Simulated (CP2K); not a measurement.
**A workflow on GeF3 (SMILES [F][Ge]([F])[F])**

Wanted: a geometry optimisation (GFN2-xTB), then the harmonic vibrations of GeF3. 

The calculation is run with CP2K 2026.2.

3 further runs of the same task are left out: 1 that didn't finish, 2 set aside as unsound or not needed.

**1. The system as given**

The species is GeF3 (4 atoms), meant as a doublet with charge 0. SMILES: `[F][Ge]([F])[F]`. Geometry: relaxed at PBE0-D4/def2-TZVP. The run starts from this shape.

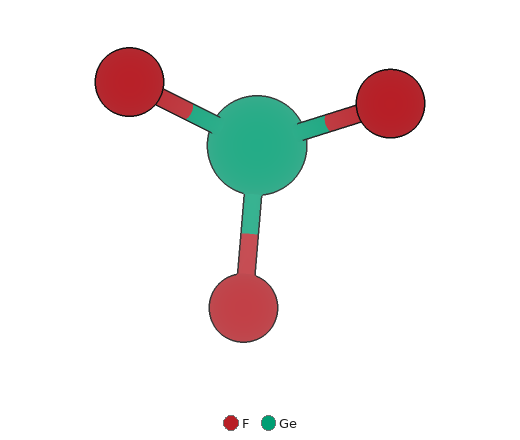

Viewed from a chosen angle; fluorine red, germanium teal.

**2. A geometry optimisation at GFN2-xTB (run 1)**

The input, molecule.xyz:

```xyz
4

F      0.773000    -0.481700     1.324200
Ge     0.320400    -0.234700    -0.317300
F     -1.293100    -0.812000    -0.471700
F      0.255200     1.468100    -0.555500
```

The input, qs.inp:

```
&global
  project_name qs
  run_type GEO_OPT
  print_level LOW
&end

! ionic moves
&motion
  &geo_opt
    optimizer LBFGS
    max_iter 100
    max_force 1.0E-04
    rms_force 6.7E-05
  &end
  ! extra output
  &print
    &trajectory
      &each
        geo_opt 1
      &end
    &end
    &forces ON
      &each
        geo_opt 1
      &end
    &end
    &restart OFF
    &end
    &restart_history OFF
    &end
  &end
&end

&force_eval
  method Quickstep
  &dft
    charge 0
    multiplicity 2
    unrestricted_kohn_sham T
    ! Quickstep
    &qs
      method XTB
      eps_default 1.0E-10
      &xtb
        gfn_type TBLITE
        &tblite
          method GFN2
        &end
        check_atomic_charges F
      &end
    &end
    &poisson
      periodic NONE
      poisson_solver ANALYTIC
    &end
    &scf
      scf_guess ATOMIC
      eps_scf 1.0E-07
      max_scf 150
      added_mos 4
      &diagonalization
        algorithm STANDARD
      &end
      &mixing
        method DIRECT_P_MIXING
        alpha 0.4
      &end
    &end
    ! extra output
    &print
      &moments
        periodic F
        reference COM
        max_moment 1
      &end
      &mulliken OFF
      &end
      &hirshfeld OFF
      &end
    &end
  &end
  &subsys
    &cell
      abc [angstrom] 12.1 12.3 11.9
      periodic NONE
    &end
    &topology
      coord_file_name molecule.xyz
      coord_file_format XYZ
      &center_coordinates
      &end
    &end
  &end
&end
```

Run with:

```console
$ OMP_NUM_THREADS=1 cp2k.psmp -i qs.inp > qs.out 2>&1
```

The program printed (excerpt; [...] marks lines left out):

```text
CP2K| version string:                                       CP2K version 2026.2
[...]
 GLOBAL| Method name                                                        CP2K
[...]
 GLOBAL| Run type                                                        GEO_OPT
[...]
                             - Atoms:                                          4
[...]
                             - Spherical basis functions:                     21
[...]
 Number of electrons:                                                         13
[...]
  *** SCF run converged in    19 steps ***
[...]
 ENERGY| Total FORCE_EVAL ( QS ) energy [hartree]            -16.223290244249014
[...]
 OPT| Step number                                                              1
[...]
 OPT| Total energy [hartree]                                      -16.2307987893
[...]
 OPT| Step number                                                              5
[...]
 OPT| Total energy [hartree]                                      -16.2308562923
[...]
 OPT| Step number                                                              6
[...]
 OPT| Total energy [hartree]                                      -16.2308565640
[...]
 ***                    GEOMETRY OPTIMIZATION COMPLETED                      ***
[...]
  *** SCF run converged in     2 steps ***
[...]
  Fermi energy:                                                -0.47887407673924
[...]
 TB_DIPOLE| Moment [Debye]          1.38460792      -0.99206958      -1.41033469
 TB_DIPOLE| Derivative [a.u.]       0.00000000       0.00000000       0.00000000
 ENERGY| Total FORCE_EVAL ( QS ) energy [hartree]            -16.230856564029949
[...]
```

Run time: 1.3 s. Hardware: 1 thread of Intel Xeon 6975P-C (Granite Rapids), shared host; peak memory 0.18 GiB.

The path in brief:

```
step  energy from the first frame kept (eV)  largest force (eV/Å)
   1                                 0.0000                0.0640
   2                                -0.0007                0.0342
   3                                -0.0010                0.0343
   4                                -0.0013                0.0419
   5                                -0.0016                0.0107
   6                                -0.0016                0.0009
   7                                -0.0016                0.0009
```

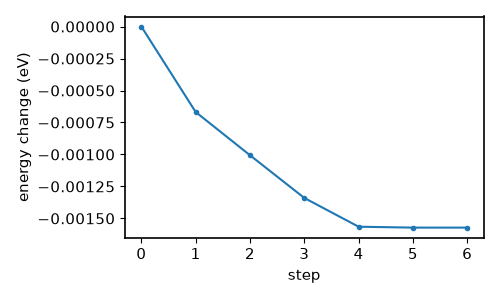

Energy along the run.

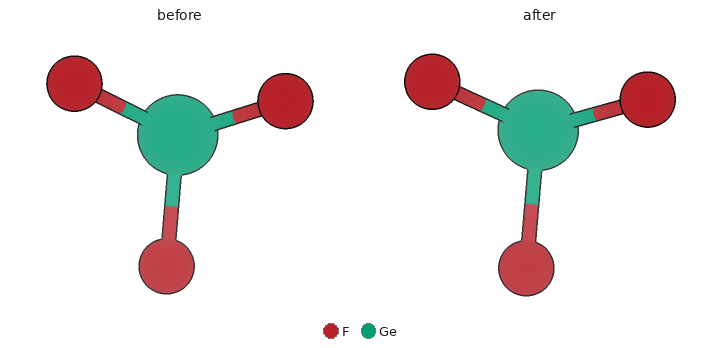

Before and after, at one scale.

After the run. Bond lengths: F1–Ge2 1.827 Å, Ge2–F3 1.827 Å, Ge2–F4 1.827 Å. Angles: F1–Ge2–F3 100.8°, F1–Ge2–F4 100.8°, F3–Ge2–F4 100.8°.

**3. Vibrational wavenumbers at GFN2-xTB (run 2)**

The input, molecule.xyz:

```xyz
4

F      7.072731     5.349258     6.944322
Ge     6.715430     5.526364     5.161782
F      4.963432     5.012049     5.110875
F      6.544108     7.339829     5.025321
```

The input, cp2k_ase.py:

```python
import numpy as np
from ase.io import read
from ase.calculators.cp2k import CP2K
from ase.vibrations import Vibrations
from ase.thermochemistry import IdealGasThermo

atoms = read("molecule.xyz")
atoms.set_cell([12.1, 12.3, 11.9])
atoms.center()
template = """
&FORCE_EVAL
   METHOD Quickstep
   &DFT
      MULTIPLICITY 2
      UKS T
      ! Quickstep
      &QS
         METHOD XTB
         EPS_DEFAULT 1.0E-10
         &XTB
            GFN_TYPE TBLITE
            &TBLITE
               METHOD GFN2
            &END TBLITE
            CHECK_ATOMIC_CHARGES F
         &END XTB
      &END QS
      &POISSON
         PERIODIC NONE
         POISSON_SOLVER ANALYTIC
      &END POISSON
      &SCF
         SCF_GUESS ATOMIC
         EPS_SCF 1.0E-08
         MAX_SCF 150
         ADDED_MOS 4
         &DIAGONALIZATION
            ALGORITHM STANDARD
         &END DIAGONALIZATION
         &MIXING
            METHOD DIRECT_P_MIXING
            ALPHA 0.4
         &END MIXING
      &END SCF
      &PRINT
         &MOMENTS
            PERIODIC F
            REFERENCE COM
            MAX_MOMENT 1
         &END MOMENTS
         &MULLIKEN OFF
         &END MULLIKEN
         &HIRSHFELD OFF
         &END HIRSHFELD
      &END PRINT
   &END DFT
   ! structure
   &SUBSYS
   &END SUBSYS
&END FORCE_EVAL
"""
cp2k = CP2K(command="cp2k.psmp -s", label="job", inp=template, basis_set=None, basis_set_file=None, potential_file=None, pseudo_potential=None, xc=None, cutoff=None, max_scf=None, charge=None, uks=False,
            force_eval_method=None, print_level="LOW", poisson_solver=None, stress_tensor=False)
atoms.calc = cp2k
energy = atoms.get_potential_energy()
print(f"energy {energy:.6f} eV")
vib = Vibrations(atoms, delta=0.01)
vib.run()
vib.summary()
modes = vib.get_energies()[-6:]
thermo = IdealGasThermo(vib_energies=modes, potentialenergy=energy, atoms=atoms, geometry="nonlinear", symmetrynumber=3, spin=0.5, ignore_imag_modes=True)
thermo.get_gibbs_energy(temperature=500, pressure=101325.0)
```

Run with:

```console
$ OMP_NUM_THREADS=1 python cp2k_ase.py
```

The program printed:

```text
energy -441.664068 eV
---------------------
  #    meV     cm^-1
---------------------
  0    0.3i      2.4i
  1    0.3i      2.3i
  2    0.3i      2.1i
  3    0.0       0.0
  4    0.0       0.1
  5    0.0       0.1
  6   13.0     105.1
  7   13.0     105.1
  8   16.9     136.4
  9   41.0     330.8
 10   43.5     350.9
 11   43.5     350.9
---------------------
Zero-point energy: 0.086 eV
Enthalpy components at T = 500.00 K:
===============================
Enthalpy components at T = 500.00 K:
===============================
E_pot               -441.664 eV
E_ZPE                  0.086 eV
Cv_trans (0->T)        0.065 eV
Cv_rot (0->T)          0.065 eV
Cv_vib (0->T)          0.185 eV
-------------------------------
U                   -441.265 eV
===============================
(C_v -> C_p)           0.043 eV
-------------------------------
H                   -441.222 eV
===============================

Entropy components at T = 500.00 K and P = 101325.0 Pa:
=================================================
{"":15s}{"S":13s}     {"T*S:13s}
S_trans (1 bar)    0.0018684 eV/K        0.934 eV
S_rot              0.0010857 eV/K        0.543 eV
S_elec             0.0000597 eV/K        0.030 eV
S_vib              0.0008178 eV/K        0.409 eV
S (1 bar -> P)    -0.0000011 eV/K       -0.001 eV
-------------------------------------------------
S                  0.0038305 eV/K        1.915 eV
=================================================

Free energy components at T = 500.00 K and P = 101325.0 Pa:
=======================
    H       -441.222 eV
 -T*S         -1.915 eV
-----------------------
    G       -443.137 eV
=======================
```

job.out (excerpt; [...] marks lines left out):

```text
CP2K| version string:                                       CP2K version 2026.2
[...]
 GLOBAL| Method name                                                        CP2K
[...]
 GLOBAL| Run type                                                   ENERGY_FORCE
[...]
 *** WARNING in qs_kind_types.F:2330 :: Information provided in the input ***
 *** file regarding BASIS for KIND <F> will be ignored!                   ***
 *** WARNING in qs_kind_types.F:2330 :: Information provided in the input ***
 *** file regarding BASIS for KIND <Ge> will be ignored!                  ***
[...]
                             - Atoms:                                          4
[...]
                             - Spherical basis functions:                     21
[...]
 Number of electrons:                                                         13
[...]
  *** SCF run converged in    26 steps ***
[...]
 ENERGY| Total FORCE_EVAL ( QS ) energy [hartree]            -16.230856564005382
[...]
  Fermi energy:                                                -0.47927978143912
[...]
 TB_DIPOLE| Moment [Debye]          1.38279170      -0.99116471      -1.42946453
 TB_DIPOLE| Derivative [a.u.]       0.00000000       0.00000000       0.00000000
 ENERGY| Total FORCE_EVAL ( QS ) energy [hartree]            -16.230845957050704
[...]
  *** SCF run converged in    12 steps ***
[...]
```

It took 3.3 s on 1 thread of Intel Xeon 6975P-C (Granite Rapids), shared host; peak memory 0.18 GiB.

**4. Summary of results**

| quantity | value |
| --- | --- |
| run 1, GFN2-xTB: total energy at the end | -16.23086 Eh |
| run 1, GFN2-xTB: dipole moment (from atomic charges alone) | 2.21 D |
| run 2, GFN2-xTB: lowest harmonic wavenumber | 105 cm⁻¹ |
| run 2, GFN2-xTB: highest harmonic wavenumber | 351 cm⁻¹ |
| run 2, GFN2-xTB: zero-point energy | 8.3 kJ/mol |
| run 2, GFN2-xTB: ideal-gas entropy at 500 K (symmetry number 3 as used) | 88.3 cal/(mol K) |

In words: The dipole (run 1, GFN2-xTB) comes from point charges on the atoms alone, without atomic dipoles, so it is partial. The optimisation (run 1, GFN2-xTB) took 6 steps and changed the energy by -0.206 eV. All 6 modes (run 2, GFN2-xTB) are real, so the shape is a minimum at this level.
